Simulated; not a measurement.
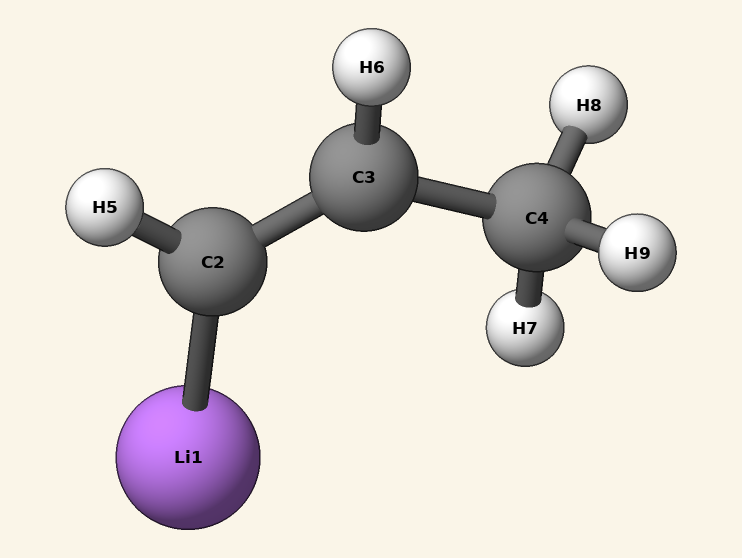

The questions are on Mulliken charges. The computed structure is the end point of a PBE0-D4/def2-TZVP optimisation. No frequency run is at hand to confirm it as a minimum. Level of theory: RKS PBE0-D4/def2-TZVP.

> Which atom carries the highest charge (most positive or least negative)?

Li1 (0.75 e).

> And the lowest?

C2 (−0.77 e).

Give the Mulliken charges atom by atom.

```csv
atom,value (e)
Li1,0.75
C2,−0.77
C3,−0.10
C4,−0.28
H5,0.07
H6,0.07
H7,0.03
H8,0.11
H9,0.11
```

Mulliken values depend strongly on the basis set and can even reverse the polarity of a bond.

Cost: the PBE0-D4/def2-TZVP run behind this (9 atoms in its input) took 19 s on 2 threads of Intel Xeon Platinum 8259CL. The host was shared, so the time is rough. The program was a development build.
